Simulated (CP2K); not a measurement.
# C2H5Si (SMILES C=C[SiH2]): UB3LYP/6-31G(d) (spherical functions)

What is the energy change on altering one bond length of C2H5Si at UB3LYP/6-31G* (spherical functions)? 

Program for the calculation: CP2K 2026.2.

3 further runs of the same task are left out: 1 that didn't finish, 2 set aside as unsound or not needed. Runs told in other sessions of the task aren't counted.

## (1) The system as given

C2H5Si: 8 atoms, total charge 0, spin state doublet. As SMILES, `C=C[SiH2]`. The shape is that of a PBE0-D4/def2-TZVP optimisation.

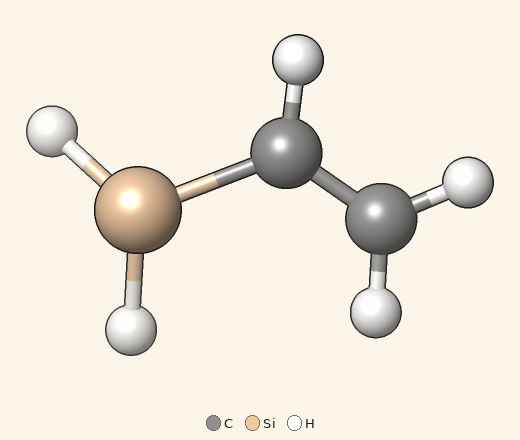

The structure, seen from a chosen angle (carbon grey, silicon light orange, hydrogen white).

## (2) The energy at UB3LYP/6-31G(d) (spherical functions)

File gas.inp:

```
&GLOBAL
  PROJECT_NAME gas
  RUN_TYPE ENERGY
  PRINT_LEVEL MEDIUM
&END

&FORCE_EVAL
  METHOD QUICKSTEP
  &DFT
    BASIS_SET_FILE_NAME ./6_31gs.basis
    POTENTIAL_FILE_NAME POTENTIAL
    MULTIPLICITY 2
    UKS T
    &QS
      METHOD GAPW
      EPS_DEFAULT 1.0E-10
    &END
    # plane-wave cutoff in Ry
    &MGRID
      CUTOFF 280
      REL_CUTOFF 50
      NGRIDS 4
    &END
    # isolated system
    &POISSON
      PERIODIC NONE
      POISSON_SOLVER MULTIPOLE
    &END
    &SCF
      SCF_GUESS ATOMIC
      EPS_SCF 1.0E-06
      MAX_SCF 40
      &OT
        MINIMIZER CG
        PRECONDITIONER FULL_ALL
      &END
      &OUTER_SCF
        EPS_SCF 1.0E-06
        MAX_SCF 10
      &END
    &END
    &XC
      &XC_FUNCTIONAL
        &HYB_GGA_XC_B3LYP
        &END
      &END
      # exact exchange
      &HF
        FRACTION 0.2
        &SCREENING
          EPS_SCHWARZ 1.0E-10
        &END
        &MEMORY
          MAX_MEMORY 1050
        &END
      &END
    &END
    # extra output
    &PRINT
      &MOMENTS
        PERIODIC F
        REFERENCE COM
        MAX_MOMENT 1
      &END
      &MO_CUBES
        NLUMO 1
        NHOMO -1
        WRITE_CUBE F
      &END
      &LOWDIN ON
      &END
      &HIRSHFELD OFF
      &END
    &END
  &END
  &SUBSYS
    &CELL
      ABC 9.7 10.6 10.4
      PERIODIC NONE
    &END
    &COORD
      SCALED T
      C    0.43712887   0.59779245   0.41147596
      C    0.44237629   0.54295283   0.52729327
      Si   0.57063402   0.42385849   0.57354327
      H    0.50669588   0.57087736   0.33436058
      H    0.36286082   0.67120755   0.38899519
      H    0.37031443   0.57505660   0.60062019
      H    0.63713918   0.36436792   0.45982212
      H    0.51636598   0.32879245   0.66563942
    &END
    &KIND C
      BASIS_SET 6-31Gs
      POTENTIAL ALL
      LEBEDEV_GRID 194
      RADIAL_GRID 100
    &END
    &KIND Si
      BASIS_SET 6-31Gs
      POTENTIAL ALL
      LEBEDEV_GRID 194
      RADIAL_GRID 100
    &END
    &KIND H
      BASIS_SET 6-31Gs
      POTENTIAL ALL
      LEBEDEV_GRID 194
      RADIAL_GRID 100
    &END
  &END
&END
```

On the command line:

```console
$ OMP_NUM_THREADS=1 cp2k.psmp -i gas.inp -o gas.out
```

The log of the run:

```text
CP2K| version string:                                       CP2K version 2026.2
[...]
 GLOBAL| Method name                                                        CP2K
[...]
 GLOBAL| Run type                                                         ENERGY
[...]
 DFT| Spin unrestricted (spin-polarized) Kohn-Sham calculation               UKS
 DFT| Multiplicity                                                             2
[...]
 DFT| Charge                                                                   0
[...]
 FUNCTIONAL| HYB_GGA_XC_B3LYP:
[...]
 QS| Method:                                                                GAPW
[...]
 QS| Density cutoff [a.u.]:                                                140.0
[...]
 QS| Relative density cutoff [a.u.]:                                        25.0
[...]
                             - Atoms:                                          8
[...]
                             - Spherical basis functions:                     56
[...]
 Number of electrons:                                                         16
[...]
     1 OT CG       0.15E+00    3.4     0.24223253      -343.6698182506 -3.44E+02
[...]
    10 OT CG       0.42E+00    2.1     0.00000037      -368.6327900679 -7.81E-10
  *** SCF run converged in    10 steps ***
[...]
  Overlap energy of the core charge distribution:               0.00000711013439
  Self energy of the core charge distribution:               -190.93827027717694
  Core Hamiltonian energy:                                   -174.03882707886964
  Hartree energy:                                              60.84499966958530
  Exchange-correlation energy:                                 -9.18025616602887
  Hartree-Fock Exchange energy:                                -6.49242234312023
[...]
                     Mulliken Population Analysis
 #  Atom  Element  Kind  Atomic population (alpha,beta) Net charge  Spin moment
       1     C        1         3.278278     3.023420    -0.301698     0.254858
       2     C        1         3.058422     3.180868    -0.239290    -0.122447
       3     Si       2         7.337147     6.460265     0.202588     0.876882
       4     H        3         0.418624     0.430419     0.150957    -0.011795
       5     H        3         0.419884     0.430632     0.149484    -0.010748
       6     H        3         0.424878     0.420550     0.154572     0.004327
       7     H        3         0.531450     0.528020    -0.059470     0.003430
       8     H        3         0.531317     0.525826    -0.057142     0.005491
 # Total charge and spin       16.000000    15.000000    -0.000000     1.000000
[...]
  Dipole moment [Debye]
    X= -0.5218778E+00 Y=  0.5595135E+00 Z= -0.3354387E+00  Total=      0.8354226
[...]
 HOMO - LUMO gap [eV] :    5.202941
 ENERGY| Total FORCE_EVAL ( QS ) energy [hartree]           -368.632790067940221
[...]
```

Run time: 2.8 min. Hardware: 1 thread of Intel Xeon 6975P-C (Granite Rapids), shared host; peak memory 0.77 GiB.

## (3) The distorted shape at the same level

File job.inp:

```
&GLOBAL
  PROJECT job
  RUN_TYPE ENERGY
  PRINT_LEVEL MEDIUM
&END GLOBAL

&FORCE_EVAL
  METHOD Quickstep
  &DFT
    BASIS_SET_FILE_NAME ./6_31gs.basis
    POTENTIAL_FILE_NAME POTENTIAL
    CHARGE 0
    MULTIPLICITY 2
    LSD T
    &QS
      METHOD GAPW
      EPS_DEFAULT 1.0E-10
    &END QS
    &MGRID
      CUTOFF 280
      REL_CUTOFF 50
      NGRIDS 4
    &END MGRID
    &POISSON
      PERIODIC NONE
      POISSON_SOLVER MULTIPOLE
    &END POISSON
    &SCF
      SCF_GUESS ATOMIC
      EPS_SCF 1.0E-07
      MAX_SCF 150
      ADDED_MOS 3
      &DIAGONALIZATION
        ALGORITHM STANDARD
      &END DIAGONALIZATION
      &MIXING
        METHOD DIRECT_P_MIXING
        ALPHA 0.4
      &END MIXING
    &END SCF
    &XC
      &XC_FUNCTIONAL
        &HYB_GGA_XC_B3LYP
        &END HYB_GGA_XC_B3LYP
      &END XC_FUNCTIONAL
      &HF
        FRACTION 0.2
        &SCREENING
          EPS_SCHWARZ 1.0E-10
          SCREEN_ON_INITIAL_P F
        &END SCREENING
        &INTERACTION_POTENTIAL
          POTENTIAL_TYPE COULOMB
        &END INTERACTION_POTENTIAL
        &MEMORY
          MAX_MEMORY 1050
        &END MEMORY
      &END HF
    &END XC
    &PRINT
      &MOMENTS
        PERIODIC F
        REFERENCE COM
        MAX_MOMENT 1
      &END MOMENTS
      &MO ON
        ENERGIES T
        OCCUPATION_NUMBERS T
        NDIGITS 6
        &EACH
          QS_SCF 0
        &END EACH
        ADD_LAST NUMERIC
      &END MO
      &LOWDIN ON
      &END LOWDIN
      &HIRSHFELD OFF
      &END HIRSHFELD
    &END PRINT
  &END DFT
  &SUBSYS
    &CELL
      ABC [angstrom] 10 11 10.6
      PERIODIC NONE
    &END CELL
    &COORD
      C     -0.781848     1.308938    -1.022207
      C     -0.730948     0.727638     0.182293
      Si     0.886400    -0.913500     0.807600
      H     -0.107048     1.023638    -1.824207
      H     -1.502248     2.087138    -1.256007
      H     -1.429948     1.067938     0.944893
      H      1.531500    -1.544100    -0.375100
      H      0.360000    -1.921200     1.765400
    &END COORD
    &TOPOLOGY
      &CENTER_COORDINATES
      &END CENTER_COORDINATES
    &END TOPOLOGY
    &KIND C
      BASIS_SET 6-31Gs
      POTENTIAL ALL
      LEBEDEV_GRID 194
      RADIAL_GRID 100
    &END KIND
    &KIND Si
      BASIS_SET 6-31Gs
      POTENTIAL ALL
      LEBEDEV_GRID 194
      RADIAL_GRID 100
    &END KIND
    &KIND H
      BASIS_SET 6-31Gs
      POTENTIAL ALL
      LEBEDEV_GRID 194
      RADIAL_GRID 100
    &END KIND
  &END SUBSYS
&END FORCE_EVAL
```

On the command line:

```console
$ OMP_NUM_THREADS=1 cp2k.psmp job.inp > job.out
```

The log of the run (excerpt; [...] marks lines left out):

```text
CP2K| version string:                                       CP2K version 2026.2
[...]
 GLOBAL| Method name                                                        CP2K
[...]
 GLOBAL| Run type                                                         ENERGY
[...]
 DFT| Spin unrestricted (spin-polarized) Kohn-Sham calculation               UKS
 DFT| Multiplicity                                                             2
[...]
 DFT| Charge                                                                   0
[...]
 FUNCTIONAL| HYB_GGA_XC_B3LYP:
[...]
 QS| Method:                                                                GAPW
[...]
 QS| Density cutoff [a.u.]:                                                140.0
[...]
 QS| Relative density cutoff [a.u.]:                                        25.0
[...]
                             - Atoms:                                          8
[...]
                             - Spherical basis functions:                     56
[...]
 Number of electrons:                                                         16
[...]
     1 P_Mix/Diag. 0.40E+00    3.6     0.25982969      -368.7369749724 -3.69E+02
[...]
    27 DIIS/Diag.  0.11E-06    2.4     0.00000003      -368.5847195336  5.68E-14
  *** SCF run converged in    27 steps ***
[...]
  Overlap energy of the core charge distribution:               0.00000709469878
  Self energy of the core charge distribution:               -190.93827027717694
  Core Hamiltonian energy:                                   -174.31487849698297
  Hartree energy:                                              61.13868408805980
  Exchange-correlation energy:                                 -9.09803693698261
  Hartree-Fock Exchange energy:                                -6.46670284154526
[...]
  Ideal and single determinant S**2 :                    0.750000       0.751970
[...]
                     Mulliken Population Analysis
 #  Atom  Element  Kind  Atomic population (alpha,beta) Net charge  Spin moment
       1     C        1         3.183846     3.126851    -0.310697     0.056995
       2     C        1         3.133006     3.124128    -0.257134     0.008878
[...]
  Dipole moment [Debye]
    X= -0.7705076E-01 Y= -0.5020393E-01 Z= -0.8129261E-01  Total=      0.1227426
 ENERGY| Total FORCE_EVAL ( QS ) energy [hartree]           -368.584719533596910
[...]
```

It took 70 s on 1 thread of Intel Xeon 6975P-C (Granite Rapids), shared host; peak memory 0.87 GiB.

## (4) Results

At UB3LYP/6-31G* (spherical functions):

```
                                                          quantity          value
                                         first shape: total energy  -368.63279 Eh
                                        first shape: dipole moment         0.84 D
                   first shape: HOMO energy (highest over α and β)       -5.29 eV
                    first shape: LUMO energy (lowest over α and β)       -2.51 eV
                                                 first shape: ⟨S²⟩          0.760
                                     distorted shape: total energy  -368.58472 Eh
                                    distorted shape: dipole moment         0.12 D
               distorted shape: HOMO energy (highest over α and β)       -5.72 eV
                distorted shape: LUMO energy (lowest over α and β)       -2.83 eV
                                             distorted shape: ⟨S²⟩          0.752
energy change with the C2–Si3 bond stretched from 1.837 to 2.388 Å       1.308 eV
```

**Reading.** With the C2–Si3 bond stretched from 1.837 to 2.388 Å the energy rises by 1.31 eV (30 kcal/mol). The first shape isn't relaxed at this level, so the change isn't measured from a minimum.
